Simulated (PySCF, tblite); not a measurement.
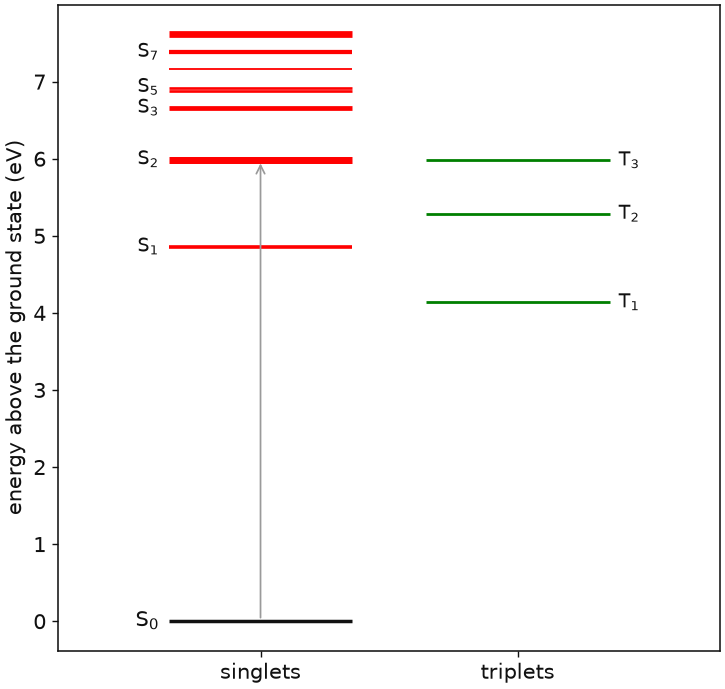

State diagram of C₄H₁₁BClP, SMILES CC(C)(C)B(P)Cl. Vertical TDDFT excitations, CAM-B3LYP/def2-SVPD, PySCF, at a GFN2-xTB geometry (a minimum by its frequencies), gas phase. Triplets in the Tamm-Dancoff approximation; only the lowest 8 singlets and 3 triplets were computed. Thicker singlet lines are brighter; the arrow marks the brightest.

**How many of the triplet levels drawn lie below S1?**

1 of 3 (T1 4.14 eV, T2 5.28 eV, T3 5.98 eV; S1 4.85 eV).

**What character does the calculation give T1?**

Mainly HOMO → LUMO (95 %).

**What are the energy, strength and character of the state that the arrow marks?**

S2 at 5.98 eV (207 nm), f = 0.091, mainly HOMO−1 → LUMO (82 %).

Note: the tight-binding geometry is rougher than a DFT one and adds to the error; core orbitals are frozen in the response.

Wall times with 18 atoms in the input: TDDFT CAM-B3LYP/def2-SVPD in PySCF, 47 s, on one thread of Arm Neoverse V2. Time covers all that its run computed. The hosts were shared, so the times are rough.
